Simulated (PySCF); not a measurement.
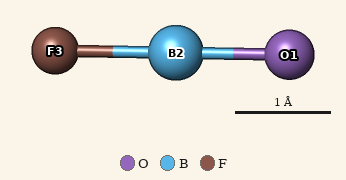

Figure 1. The starting structure (ball-and-stick view, seen on its broad side; atoms are numbered from 1 in the order of the input). Bond lengths as drawn: B–F 1.28 Å and B–O 1.21 Å.

## Geometry relaxation of BOF

BOF, computed with B3LYP/def2-TZVP, RKS (PySCF 2.14.0).

The geometry comes from this level: PBE0-D4/def2-TZVP symmetrised. Figures and captions count atoms from 1; the log counts them from 0 in places.

## The input (job.py)
```python
# O=BF
from pyscf import gto, dft, symm
from pyscf.hessian import thermo
from pyscf.geomopt.geometric_solver import kernel as optimise

mol = gto.M(
    atom='O 0.000000 0.000000 -1.231327; B 0.000000 0.000000 -0.025405; F 0.000000 0.000000 1.256732',
    spin=0,
    verbose=3,
    max_memory=1860,
    basis='def2-tzvp',
)

mf = dft.RKS(mol)
mf.xc = 'b3lyp'
mf.conv_tol = 1e-10
mf.grids.level = 4
converged, mol_eq = optimise(mf, maxsteps=80)
print('converged:', converged)
print(mol_eq.tostring())

mf.reset(mol_eq)
mol = mol_eq
mf.kernel()
etot = mf.e_tot
print(f'total energy: {etot:.8f} hartree')
hess = mf.Hessian().kernel()
modes = thermo.harmonic_analysis(mol, hess)
thermo.dump_normal_mode(mol, modes)
symm.geom.TOLERANCE = 1e-3  # for the symmetry number
th = thermo.thermo(mf, modes['freq_au'], 298.15, 101325)
thermo.dump_thermo(mol, th)
```

Hardware: 1 thread of Intel Xeon (Granite Rapids), 16 GiB of memory available, shared host.

Command:
```bash
OMP_NUM_THREADS=1 python job.py
```

## The program's output
```
#|     Arguments passed to driver run_optimizer():      |#
customengine              <pyscf.geomopt.geometric_solver.PySCFEngine object>
maxiter                   80
----------------------------------------------------------
Custom engine selected.
Bonds will be generated from interatomic distances less than 1.20 times sum of covalent radii
9 internal coordinates being used (instead of 9 Cartesians)
Internal coordinate system (atoms numbered from 1):
Distance 1-2
Distance 2-3
LinearAngleX 1-2-3
LinearAngleY 1-2-3
Translation-X 1-3
Translation-Y 1-3
Translation-Z 1-3
Rotation-A 1-3
Rotation-B 1-3
Rotation-C 1-3
<class 'geometric.internal.Distance'> : 2
<class 'geometric.internal.LinearAngle'> : 2
<class 'geometric.internal.TranslationX'> : 1
<class 'geometric.internal.TranslationY'> : 1
<class 'geometric.internal.TranslationZ'> : 1
<class 'geometric.internal.RotationA'> : 1
<class 'geometric.internal.RotationB'> : 1
<class 'geometric.internal.RotationC'> : 1
> ===== Optimization Info: ====
> Job type: Energy minimization
> Maximum number of optimization cycles: 80
> Initial / maximum trust radius (Angstrom): 0.100 / 0.300
> Convergence Criteria:
> Will converge when all 5 criteria are reached:
>  |Delta-E| < 1.00e-06
>  RMS-Grad  < 3.00e-04
>  Max-Grad  < 4.50e-04
>  RMS-Disp  < 1.20e-03
>  Max-Disp  < 1.80e-03
> === End Optimization Info ===

Geometry optimization cycle 1
Cartesian coordinates (Angstrom)
 Atom        New coordinates             dX        dY        dZ
   O   0.000000   0.000000  -1.231327    0.000000  0.000000  0.000000
   B   0.000000   0.000000  -0.025405    0.000000  0.000000  0.000000
   F   0.000000   0.000000   1.256732    0.000000  0.000000  0.000000

WARN: Mole.unit (angstrom) is changed to Bohr

converged SCF energy = -200.097255112427
--------------- RKS_Scanner gradients ---------------
         x                y                z
0 O     0.0000000000     0.0000000000     0.0024215077
1 B     0.0000000000    -0.0000000000     0.0018014352
2 F     0.0000000000     0.0000000000    -0.0042250310
----------------------------------------------
cycle 1: E = -200.097255112  dE = -200.097  norm(grad) = 0.00519228
Step    0 : Gradient = 2.998e-03/4.225e-03 (rms/max) Energy = -200.0972551124
Hessian Eigenvalues: 5.00000e-02 5.00000e-02 5.00000e-02 ... 2.50000e-01 7.24086e-01 1.01903e+00

Geometry optimization cycle 2
Cartesian coordinates (Angstrom)
 Atom        New coordinates             dX        dY        dZ
   O  -0.000000   0.000000  -1.233173   -0.000000  0.000000 -0.001846
   B  -0.000000   0.000000  -0.025993   -0.000000  0.000000 -0.000588
   F  -0.000000  -0.000000   1.259232   -0.000000 -0.000000  0.002500
converged SCF energy = -200.097273029715
--------------- RKS_Scanner gradients ---------------
         x                y                z
0 O    -0.0000000000    -0.0000000000     0.0000483800
1 B     0.0000000000     0.0000000000     0.0008745153
2 F     0.0000000000     0.0000000000    -0.0009247435
----------------------------------------------
cycle 2: E = -200.09727303  dE = -1.79173e-05  norm(grad) = 0.00127368
Step    1 : Displace = 1.826e-03/2.477e-03 (rms/max) Trust = 1.000e-01 (=) Grad = 7.354e-04/9.247e-04 (rms/max) E (change) = -200.0972730297 (-1.792e-05) Quality = 1.179
Hessian Eigenvalues: 4.99997e-02 5.00000e-02 5.00000e-02 ... 2.50000e-01 5.73621e-01 1.05329e+00

Geometry optimization cycle 3
Cartesian coordinates (Angstrom)
 Atom        New coordinates             dX        dY        dZ
   O   0.000000   0.000000  -1.233461    0.000000  0.000000 -0.000288
   B  -0.000000  -0.000000  -0.026239    0.000000 -0.000000 -0.000246
   F  -0.000000  -0.000000   1.259838   -0.000000 -0.000000  0.000607
converged SCF energy = -200.097273808905
--------------- RKS_Scanner gradients ---------------
         x                y                z
0 O    -0.0000000000    -0.0000000000    -0.0000859182
1 B     0.0000000000     0.0000000000     0.0001309004
2 F     0.0000000000     0.0000000000    -0.0000467621
----------------------------------------------
cycle 3: E = -200.097273809  dE = -7.7919e-07  norm(grad) = 0.000163412
```

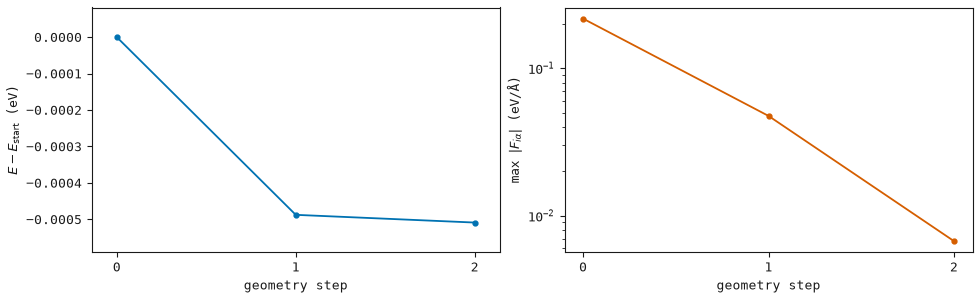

Figure 2. Progress of the relaxation, step by step (steps are counted from 0). After 2 geometry steps the energy has fallen by 0.001 eV. The largest force component goes from 0.22 to 0.0067 eV/Å. No atom moves by more than 0.005 Å after the best rigid fit.

```
Step    2 : Displace = 4.123e-04/5.826e-04 (rms/max) Trust = 1.414e-01 (+) Grad = 9.435e-05/1.309e-04 (rms/max) E (change) = -200.0972738089 (-7.792e-07) Quality = 1.044
Hessian Eigenvalues: 4.99997e-02 5.00000e-02 5.00000e-02 ... 2.50000e-01 5.73621e-01 1.05329e+00
Converged! =D

converged: True
O           0.00000000        0.00000000       -1.23346096
B          -0.00000000       -0.00000000       -0.02623869
F          -0.00000000       -0.00000000        1.25983821
converged SCF energy = -200.097273808905
total energy: -200.09727381 hartree
Mode                                 0                   1                   2
Irrep
Freq [cm^-1]                      511.8781            511.8781           1021.6949
Reduced mass [au]                  11.8554             11.8554             17.1771
Force const [Dyne/A]                1.8302              1.8302             10.5643
Char temp [K]                     736.4787            736.4787           1469.9915
Normal mode                   x     y     z       x     y     z       x     y     z
       0   O                 0.09 -0.00  0.00    0.00  0.09  0.00   -0.00 -0.00  0.16
       1   B                -0.27  0.00 -0.00   -0.00 -0.27 -0.00   -0.00  0.00  0.06
       2   F                 0.07 -0.00  0.00    0.00  0.07  0.00    0.00  0.00 -0.17
Mode                                 3
Irrep
Freq [cm^-1]                     2127.7909
Reduced mass [au]                  11.9135
Force const [Dyne/A]               31.7796
Char temp [K]                    3061.4174
Normal mode                   x     y     z
       0   O                 0.00  0.00 -0.12
       1   B                -0.00 -0.00  0.26
       2   F                 0.00  0.00 -0.05
temperature 298.1500 [K]
pressure 101325.00 [Pa]
Rotational constants [GHz] inf 9.32986 9.32986
Symmetry number 1
Zero-point energy (ZPE) 0.00951 [Eh]   24961.531 [J/mol]
                           tot       elec      trans        rot        vib
Entropy [J/mol/K]       224.437      0.000    156.443     62.367      5.626
Cv [J/mol/K]             32.538      0.000     12.472      8.314     11.752
Cp [J/mol/K]             40.852      0.000     20.786      8.314     11.752
Internal energy [J/mol]                      3718.434   2478.956  26182.763
Internal energy [Eh]   -200.08494  -200.09727
Enthalpy [J/mol]                             6197.391   2478.956  26182.763
Enthalpy [Eh]          -200.08400
Gibbs free energy [J/mol]                  -40446.126 -16115.912  24505.378
Gibbs free energy [Eh] -200.10948
```

## Trajectory as extended XYZ (Å, eV, eV/Å), 3 frames, from step=0 to step=2
```
3
Properties=species:S:1:pos:R:3:forces:R:3 step=0 energy=-5444.92370
O     0.0000    0.0000   -1.2313    0.0000   0.0000  -0.1245
B     0.0000    0.0000   -0.0254    0.0000   0.0000  -0.0926
F     0.0000    0.0000    1.2567    0.0000   0.0000   0.2173
3
Properties=species:S:1:pos:R:3:forces:R:3 step=1 energy=-5444.92418
O     0.0000    0.0000   -1.2332    0.0000   0.0000  -0.0025
B     0.0000    0.0000   -0.0260    0.0000   0.0000  -0.0450
F     0.0000    0.0000    1.2592    0.0000   0.0000   0.0476
3
Properties=species:S:1:pos:R:3:forces:R:3 step=2 energy=-5444.92420
O     0.0000    0.0000   -1.2335    0.0000   0.0000   0.0044
B     0.0000    0.0000   -0.0262    0.0000   0.0000  -0.0067
F     0.0000    0.0000    1.2598    0.0000   0.0000   0.0024
```

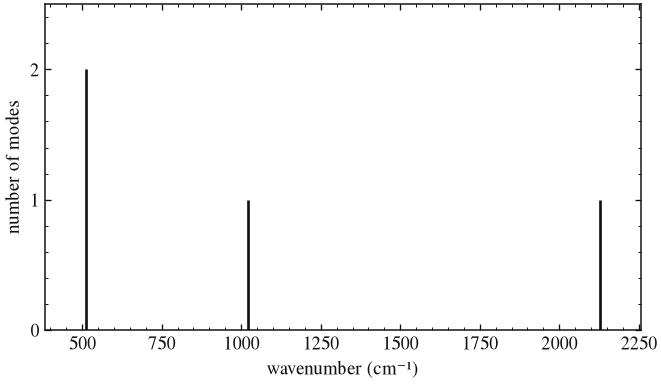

Figure 3. Harmonic vibrational wavenumbers from the force constants; neighbouring modes closer than 7 cm⁻¹ are counted in one stick. 4 modes from 512 to 2128 cm⁻¹, none imaginary.

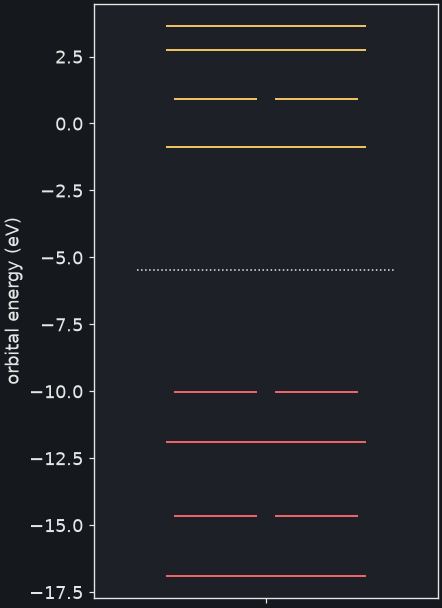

Figure 4. Orbital energies near the frontier; the dotted line parts filled from empty levels, and levels within 0.02 eV of each other stand side by side. Highest filled −10.02 eV, lowest empty −0.88 eV, 9.14 eV apart.

## Results in brief

```tsv
quantity	value
outcome	converged
total energy	−200.097274 hartree
basis functions	93
HOMO	−10.02 eV
LUMO	−0.88 eV
zero-point energy	0.009507 hartree
dipole moment	2.12 D
wavenumbers, lowest and highest	512 and 2128 cm⁻¹
wall time	79 s
peak memory	1.3 GiB
```
